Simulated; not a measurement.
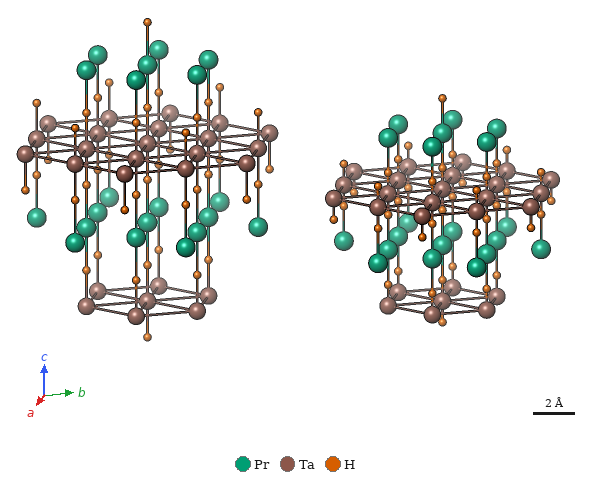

Two geometries of solid PrTaH$_{2}$ (a generated structure, set up in P6/mmm) (coarse preliminary run), drawn at one scale. One is the start of a relaxation, the other its converged end. The picture is a ball-and-stick view of the atoms within 5.8 Å of the atom that moves most (axes of the cell of the calculation), seen slightly off an axis.

These are results of DFT PBE, scalar-relativistic, plane waves, PAW; 4f electrons in the core of a trivalent norm-conserving potential, not measurements. Set-up: plane-wave cutoff 660 eV; k-point mesh 6 × 6 × 4; occupations gaussian; smearing width 0.1 eV; no spin polarisation; cell and atoms relaxed; force threshold 0.04 eV/Å; at most 70 steps.

> Which one is relaxed?

The left one is the relaxed one. After 11 accepted moves (13 points after the start) the energy has fallen by 20.403 eV per cell of the calculation. Largest force component: 33 eV/Å at the start, 0.0095 eV/Å at the end. Pressure: 160.46 GPa at the start and 0.13 GPa at the end. The SCF was repeated twice at an unchanged geometry on a basis and grid sized afresh for the cell, which shifted the energy by 0.174 eV per cell of the calculation at most. The largest moves relative to the cell, 0.32 Å, are those of H atoms. Ta and Pr stay in place. The volume changes by +77.3 %, with a = b 2.830 → 3.177 Å (+12.3 %), c 5.640 → 7.933 Å (+40.6 %). Among the contacts that change: Pr–Ta 2.820 → 3.966 Å, H–Ta 1.063 → 1.816 Å, H–Pr 1.757 → 2.150 Å, Ta–Ta 2.830 → 3.177 Å. The space group stays P6/mmm (No. 191). The run took 35 s on 1 thread of Arm Neoverse V1 (shared host), peak memory 0.36 GiB.

Limits of the set-up: the k-point mesh is coarse for a cell with partly filled bands.
